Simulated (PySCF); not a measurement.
**NMR shielding calculation of C₄H₆F₃N**

System: C₄H₆F₃N.
Method: GIAO X3LYP/6-31G NMR shielding, non-relativistic, IEF-PCM water (PySCF 2.14.0).

The geometry comes from this level: GFN2-xTB. It belongs to a series of runs on one base structure; here: solvent water; X3LYP/6-31G; grid level 1; aux def2-universal-jkfit. Figures and captions count atoms from 1; the log counts them from 0 in places.

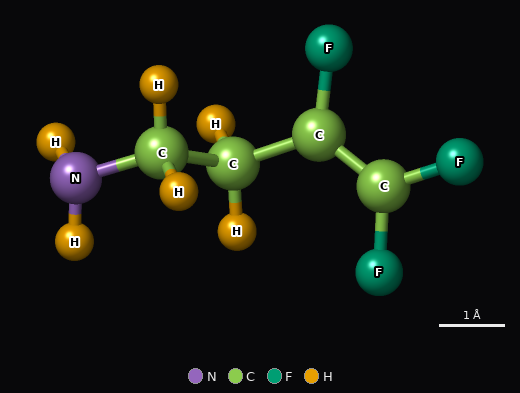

The structure (ball-and-stick view, seen on its broad side).

## Input file
```
{"job": {"kind": "nmr", "xc": "X3LYP", "basis": "6-31G", "solvent": "water", "pop": false, "grid": 1, "scf": {"aux": "def2-universal-jkfit"}}, "charge": 0, "multiplicity": 1}
N     -1.172409     0.464509     2.074545
C     -0.353204    -0.259027     1.136284
C      0.120409     0.579710    -0.082416
C      0.975376    -0.232307    -0.990522
F      2.213427    -0.505961    -0.533495
C      0.604495    -0.736158    -2.160945
F     -0.598281    -0.518184    -2.687918
F      1.340925    -1.486783    -2.967164
H     -0.670271     1.252902     2.467090
H     -2.016999     0.809953     1.632858
H      0.523776    -0.632485     1.670635
H     -0.928264    -1.115581     0.775023
H     -0.743669     0.949173    -0.636195
H      0.704010     1.429766     0.280054
```

The first line tells a small driver script what to run in PySCF; the rest is the geometry in Å.

Command:
```bash
OMP_NUM_THREADS=1 python <driver script> task.json out
```

## Output
```
final grid: 56576 points
cycle   1  E = -509.8093286583  dE =  1.276e+00  |g| = 8.415e-01  |ddm| = 3.591e+00
cycle   2  E = -509.6240942168  dE =  1.852e-01  |g| = 1.336e+00  |ddm| = 2.202e+00
cycle   3  E = -509.9499299214  dE = -3.258e-01  |g| = 6.972e-02  |ddm| = 1.296e+00
cycle   4  E = -509.9506318422  dE = -7.019e-04  |g| = 4.377e-02  |ddm| = 1.034e-01
cycle   5  E = -509.9509868352  dE = -3.550e-04  |g| = 6.952e-03  |ddm| = 4.129e-02
cycle   6  E = -509.9509969969  dE = -1.016e-05  |g| = 2.255e-03  |ddm| = 9.056e-03
cycle   7  E = -509.9509980517  dE = -1.055e-06  |g| = 7.296e-04  |ddm| = 2.993e-03
cycle   8  E = -509.9509981735  dE = -1.218e-07  |g| = 2.381e-04  |ddm| = 8.819e-04
cycle   9  E = -509.9509981875  dE = -1.401e-08  |g| = 2.680e-05  |ddm| = 2.289e-04
cycle  10  E = -509.9509981877  dE = -1.269e-10  |g| = 1.435e-05  |ddm| = 4.816e-05
converged SCF energy = -509.9509981877

GIAO shielding tensors (ppm)
atom      isotropic    diamagn.    paramagn.     s11        s22        s33       span
  0 N      234.897     321.223     -86.327    212.369    243.050    249.272     36.903
  1 C      153.504     241.192     -87.688    123.878    158.374    178.260     54.382
  2 C      159.924     248.347     -88.423    139.995    159.009    180.768     40.773
  3 C       62.910     250.595    -187.684     27.762     62.801     98.167     70.405
  4 F      361.392     470.392    -109.000    301.986    350.269    431.921    129.935
  5 C       42.107     252.020    -209.913    -14.320     64.690     75.951     90.271
  6 F      306.878     479.330    -172.452    265.462    314.052    341.121     75.659
  7 F      293.323     468.023    -174.700    265.953    303.916    310.098     44.145
  8 H       32.330      30.989       1.341     25.658     29.967     41.366     15.708
  9 H       32.310      31.064       1.246     25.640     30.229     41.060     15.420
 10 H       29.715      29.951      -0.236     23.872     31.474     33.798      9.926
 11 H       30.059      29.884       0.176     24.782     31.211     34.185      9.403
 12 H       30.650      31.623      -0.974     26.611     31.337     34.001      7.390
 13 H       30.695      30.666       0.029     27.185     30.259     34.641      7.456
```

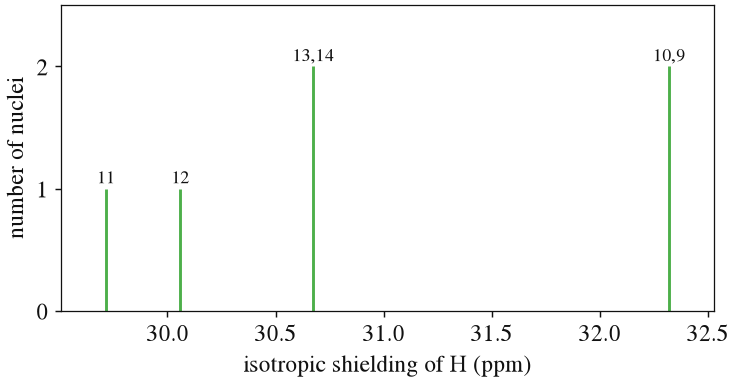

Isotropic shieldings of the hydrogen nuclei in this fixed geometry, labelled by atom number; shielding grows to the right, so chemical shift grows to the left. The least shielded is H11 (29.7 ppm), the most shielded H9 (32.3 ppm).

## Summary

```csv
quantity,value
outcome,converged
total energy,−509.950998 hartree
HOMO,−6.15 eV
LUMO,0.68 eV
dipole moment,2.97 D
"isotropic shielding, N",234.9 ppm
"isotropic shielding, C",42.1 to 159.9 ppm
"isotropic shielding, F",293.3 to 361.4 ppm
"isotropic shielding, H",29.7 to 32.3 ppm
hardware,"1 CPU thread, shared host"
wall time,6 s
peak memory,0.54 GiB
```

## Notes

Settings chosen away from the usual ones: solvent water; X3LYP/6-31G; grid level 1; aux def2-universal-jkfit.

Hardware: one thread of Arm Neoverse V1. The machine was shared with other jobs.
